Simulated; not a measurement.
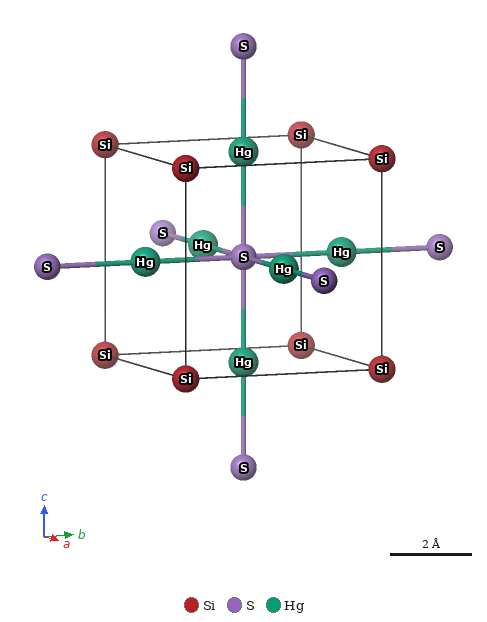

*The input geometry (ball-and-stick view of the cell of the calculation, seen slightly off an axis; bonded neighbours outside the cell are drawn too).*

# Single-point calculation, with input and output: Hg3SiS

The run: single-point calculation of Hg3SiS (5 atoms in the cell). Method and program: DFT PBE, scalar-relativistic, plane waves, PAW, no spin polarisation.

### The input
```yaml
crystal:
  lattice:
    - [5.258944421, 0.0, 0.0]
    - [0.0, 5.258944421, 0.0]
    - [0.0, 0.0, 5.258944421]
  atoms:
    - { symbol: Si, position: [0.0, 0.0, 0.0] }
    - { symbol: S, position: [0.5, 0.5, 0.5] }
    - { symbol: Hg, position: [0.5, 0.5, 0.0] }
    - { symbol: Hg, position: [0.5, 0.0, 0.5] }
    - { symbol: Hg, position: [0.0, 0.5, 0.5] }
basis:
  ecutwfc: 420
kpoints:
  mp_grid: { grid: [4, 4, 4] }
hamiltonian:
  xc: pbe
scf:
  occupations: { method: gaussian, width: 0.05 }
output:
  forces: true
  stress: true
  eigenvalues: true
```

Machine: 1 thread of an Arm (aarch64) CPU, shared host.

Launch command:
```bash
dft run input.yaml --threads 1 --pin off --max-ram 1280MiB --backend cpu --events-out ev --progress --plain --runs-dir out
```

### Output
```
Engine: dft, aarch64-unknown-linux-gnu
Pseudopotentials: kind: paw
Pseudopotential: Si, paw, valence charge 4, recommended cutoff 420 eV (normal), Si.paw
Pseudopotential: S, paw, valence charge 6, recommended cutoff 420 eV (normal), S.paw
Pseudopotential: Hg, paw, valence charge 20, recommended cutoff 420 eV (normal), Hg.paw
Functional definition: PBE
  parameter kappa = 0.804
  parameter beta = 0.06672455060314922
  exchange = pbe_x(kappa = kappa, mu = beta*pi^2/3)
  correlation = pbe_c(beta = beta)
Crystal: 5 atoms, lattice volume = 145.444 Å³
Basis set: ecut = 420 eV, 2897 PW (Γ), exchange–correlation on 72×72×72 points (8 copies of the dense FFT grid, shifted against one another)
Bands: 42, of which v1, the nominal top of the filled ones, is band 35 counted from 1 (34 counted from 0)
Symmetry: 48 space group operations
Space group: Pm-3m (ITA 221), of the structure as read, at distance tolerance 5.3e-5 Å
k-points: 10 of 64
Non-local potential: Si, projectors of the file, l = 0: 2, l = 1: 2, l = 2: 2
Non-local potential: S, projectors of the file, l = 0: 2, l = 1: 2, l = 2: 2
Non-local potential: Hg, projectors of the file, l = 0: 3, l = 1: 2, l = 2: 2, l = 3: 1
PAW form: soft (Blöchl's): semilocal exchange-correlation on the pseudo side does not see the compensation charge
PAW one-centre angular grid: Si, 110 points (default); XC on 64 Gauss nodes
PAW one-centre angular grid: S, 110 points (default); XC on 64 Gauss nodes
PAW one-centre angular grid: Hg, 590 points (default); XC on 64 Gauss nodes
Initial density: superposition of atomic densities (neutral atoms: chi_scale 0, normalization atom), corrected by the library's trained network
Initial wavefunctions: pseudopotential atomic-orbital guess
Functional: x = pbe(κ = 0.804, μ = 0.2195149727645171), c = pbe(β = 0.06672455060314922)
SCF iter   1: F=—  HF=-42974.070893 eV  |F-HF|=—  |Δ(HF+E_count)|=         —  Δρ=6.95e-3  dr2=3.22e-1  ethr=1.77e-3  ⟨swp⟩=7.1  Hψ=1554  notcnv=0  defer=1
preconditioner: auto → Resta (q_TF=auto, 2.415 Å⁻¹)  ε∞=6.9  [insulator: Δε(μ)=0.107 eV  Ē_g=8.590 eV  σ=0.050 eV  W_gap=0.57  n_scr=32 (ndim 8)  ℏωp=20.9 eV  f_vac=0.007  D(μ)=6.41/eV (n_scr^D=56)  ε∞_Penn≈6.9]
SCF iter   2: F=—  HF=-42974.045170 eV  |F-HF|=—  |Δ(HF+E_count)|=   2.57e-2  Δρ=2.59e-3  dr2=4.03e-2  ethr=4.60e-4  ⟨swp⟩=1.0  Hψ=500  notcnv=0  defer=3
preconditioner: auto → Kerker (q_TF=auto, 2.415 Å⁻¹)  [metal: Δε(μ)=0.038 eV  Ē_g=8.530 eV  σ=0.050 eV  W_gap=0.37  n_scr=32 (ndim 8)  ℏωp=20.9 eV  f_vac=0.005  D(μ)=7.87/eV (n_scr^D=80)]
SCF iter   3: F=—  HF=-42974.042779 eV  |F-HF|=—  |Δ(HF+E_count)|=   2.39e-3  Δρ=1.02e-3  dr2=4.42e-3  ethr=5.76e-5  ⟨swp⟩=1.7  Hψ=429  notcnv=0  defer=7
SCF iter   4: F=—  HF=-42974.043074 eV  |F-HF|=—  |Δ(HF+E_count)|=   2.95e-4  Δρ=6.36e-4  dr2=2.72e-3  ethr=6.31e-6  ⟨swp⟩=2.0  Hψ=436  notcnv=0  defer=7
SCF iter   5: F=—  HF=-42974.042964 eV  |F-HF|=—  |Δ(HF+E_count)|=   1.10e-4  Δρ=3.28e-4  dr2=7.30e-4  ethr=3.89e-6  ⟨swp⟩=1.0  Hψ=411  notcnv=0  defer=7
SCF iter   6: F=—  HF=-42974.042918 eV  |F-HF|=—  |Δ(HF+E_count)|=   4.62e-5  Δρ=6.69e-5  dr2=2.66e-5  ethr=1.04e-6  ⟨swp⟩=1.0  Hψ=411  notcnv=0  defer=7
SCF iter   7: F=—  HF=-42974.042994 eV  |F-HF|=—  |Δ(HF+E_count)|=   7.63e-5  Δρ=1.66e-5  dr2=1.67e-6  ethr=3.81e-8  ⟨swp⟩=1.9  Hψ=447  notcnv=0  defer=7
SCF iter   8: F=—  HF=-42974.042994 eV  |F-HF|=—  |Δ(HF+E_count)|=   9.77e-8  Δρ=6.46e-6  dr2=2.41e-7  ethr=2.38e-9  ⟨swp⟩=1.5  Hψ=433  notcnv=0  defer=7
SCF iter   9: F=-42974.042994 eV  HF=-42974.042994 eV  |F-HF|=1.02e-10  |Δ(HF+E_count)|=   2.63e-9  Δρ=6.68e-7  dr2=1.22e-9  ethr=1.43e-10  ⟨swp⟩=8.7  Hψ=1385  notcnv=0
SCF 1 converged in 9 iterations: F = -42974.042994 eV  dr2 = 1.22e-9
  greatest PAW one-centre occupation: 1.000 electrons in one spin orbital (limit 2), on the Hg atom at site 4 (counted from 0), in its partial waves of l = 0
```

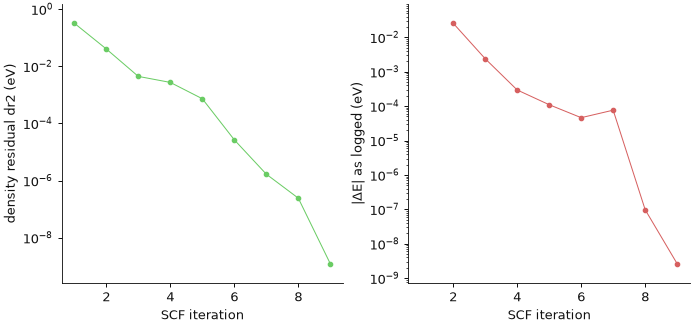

*Convergence of the self-consistent field: density residual dr2 and size of the energy change against the SCF iteration.*

The residual falls at every step.

```
SCF converged after 9 iterations
Free energy (F): -42974.042994 eV
Harris-Foulkes:  -42974.042994 eV  (|F-HF|=1.02e-10)
Internal energy: -42974.032767 eV  (E = F + TS)
E sigma→0 (E₀):  -42974.037881 eV
Entropy (-TS):   -0.010227 eV (-2.045 meV/atom)
Fermi energy:    8.029622 eV
--- Per-component energies (eV) ---
  E_band       = -1528.595280
  E_kinetic    = 1950.933667
  E_local      = -10767.241733  (includes V_loc(G=0)·N_el)
  E_nonlocal   = 273.748530
  E_hartree    = 4631.076715
  E_xc         = -808.203542
  E_vxc        = -913.509920  (∫ρ·V_xc dr)
  E_paw        = -30946.947936  (= ΣΔE_a)
  E_vpaw       = -1334.683559  (= ΣTr[D̂ρ^β])
  E_aug_tail   = 0.002752  (compensation charges beyond the density's cutoff)
  E_ewald      = -7307.401221
  E_smearing   = -0.010227  (= −TS)
  E_closure    = 0.000000  (closes the sum)
  Σ components = -42974.042994   (vs F -42974.042994, Δ=0.00e0)
--- Forces (eV/Å), atoms counted from 1 ---
  atom   1  Si    -0.00000000     0.00000000     0.00000000
  atom   2  S      0.00000000    -0.00000000    -0.00000000
  atom   3  Hg     0.00000000     0.00000000     0.00000000
  atom   4  Hg    -0.00000000    -0.00000000     0.00000000
  atom   5  Hg     0.00000000     0.00000000     0.00000000
  max |Σ_I F_I| component: 1.51e-28 eV/Å
--- Stress (GPa, compression-positive) ---
       -0.078600       0.000000       0.000000
       -0.000000      -0.078600       0.000000
        0.000000       0.000000      -0.078600
  P = ⅓ Tr σ = -0.0786 GPa (-0.786 kbar)
--- Band table (eV; the first three rows and the last of 10) ---
  k-point 0: bands = ["-106.5043", "-106.5042", "-106.5042", "-54.9844", "-54.9844", "-54.9844", "-54.9469", "-54.9469", "-54.9469", "-54.9467", "-54.9467", "-54.9467", "-6.0167", "0.4939", "1.1396", "1.1396", "1.1396", "1.4603", "1.4603", "1.4898", "1.4898", "1.7129", "1.7129", "1.7129", "1.9632", "1.9632", "1.9632", "1.9699", "2.7484", "3.8225", "3.8225", "3.8225", "5.7855", "6.0770", "6.0770", "7.9487", "7.9487", "7.9487", "13.4438", "13.4438", "13.4438", "13.9664"]
  k-point 1: bands = ["-106.5043", "-106.5042", "-106.5042", "-54.9844", "-54.9844", "-54.9844", "-54.9469", "-54.9469", "-54.9469", "-54.9467", "-54.9467", "-54.9467", "-5.9103", "0.6734", "0.9347", "1.1557", "1.1951", "1.1951", "1.4738", "1.4908", "1.5364", "1.6694", "1.6694", "1.6960", "1.7778", "1.7778", "1.9161", "1.9633", "2.1990", "3.7492", "4.1198", "4.1198", "5.1249", "6.1383", "7.8923", "8.0506", "8.0506", "8.9764", "11.9019", "12.4618", "12.4618", "13.2551"]
  k-point 2: bands = ["-106.5043", "-106.5042", "-106.5042", "-54.9844", "-54.9844", "-54.9844", "-54.9469", "-54.9468", "-54.9468", "-54.9468", "-54.9468", "-54.9467", "-5.7948", "0.3445", "0.9746", "1.1730", "1.3323", "1.3323", "1.4513", "1.4513", "1.4670", "1.4940", "1.6488", "1.6781", "1.7165", "1.7165", "1.8240", "1.8747", "1.9633", "3.7146", "4.3999", "4.3999", "4.6516", "6.2074", "8.1455", "8.1455", "9.8963", "10.0762", "11.1286", "11.9056", "11.9056", "12.9127"]
  k-point 9: bands = ["-106.5042", "-106.5042", "-106.5042", "-54.9870", "-54.9831", "-54.9831", "-54.9480", "-54.9480", "-54.9480", "-54.9457", "-54.9457", "-54.9457", "-5.2965", "0.0410", "0.0410", "0.0410", "0.7350", "1.4788", "1.4788", "1.4788", "1.5340", "1.5340", "1.5340", "1.7863", "1.7863", "1.9399", "1.9399", "1.9399", "2.4594", "3.9029", "3.9029", "3.9029", "6.4094", "6.4094", "6.4094", "10.2322", "10.2322", "10.2322", "12.2956", "12.2956", "12.2956", "12.3942"]
```

### Summary

```tsv
quantity	value
outcome	converged
space group (tolerance 0.01 Å)	Pm-3m (221)
electrons treated	70
free energy	−42974.0430 eV
Fermi energy	8.030 eV
gap on the k-point mesh	none (metallic)
pressure	−0.08 GPa
largest force (length of the vector)	under 0.001 eV/Å
wall time	7.6 s
peak memory	0.37 GiB
```

Spin–orbit coupling is left out, which matters for Hg.
